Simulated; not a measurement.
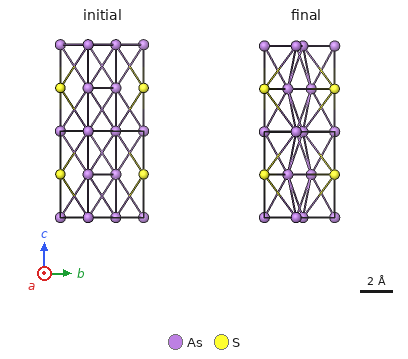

The structure of solid As₅S (a generated structure, set up in P-62m) (coarse preliminary run) before (left) and after (right) a relaxation, at one scale.

A ball-and-stick model of the cell of the calculation, repeated 1 × 1 × 2 with one cell outlined, seen along the a axis.

Method: DFT PBE, scalar-relativistic, plane waves, PAW. Settings: plane-wave cutoff 420 eV; k-point mesh 3 × 3 × 4; occupations gaussian; smearing width 0.1 eV; no spin polarisation; cell and atoms relaxed; force threshold 0.04 eV/Å; at most 70 steps.

Describe what moved and what it gained.

Answer. Over 9 accepted moves (11 points after the start) the energy falls by 4.227 eV per cell of the calculation. Largest force component: 0.27 eV/Å at the start, 0.018 eV/Å at the end. Pressure: −13.42 GPa at the start and −0.23 GPa at the end. The line search rejected the trial step at point 7 of the run, counted from 0. At 1 point the geometry stayed and the basis and grid were re-selected for the new cell (energy shift of 3.5 meV per cell of the calculation at most each time). The largest moves relative to the cell, 0.60 Å, are those of As atoms. S stays in place. The volume changes by −29.1 %, with a = b 6.049 → 5.110 Å (−15.5 %), c 5.439 → 5.400 Å (−0.7 %). Among the contacts that change: As–As 3.486 → 2.590 Å, As–S 3.492 → 2.950 Å, As–As 3.492 → 2.950 Å, As–As 3.505 → 4.003 Å. The space group stays P-62m (No. 189).

Cost: the PBE cell relaxation behind this (6 atoms in its input) took 2.4 min (wall time) on one thread of AMD EPYC (Zen 3), with a peak memory of 0.44 GiB. Command: `dft run input.yaml --threads 1 --pin off --max-ram 2560MiB --backend cpu --events-out ev --progress --plain --runs-dir out`. The host was shared with other jobs. The program was a development build.
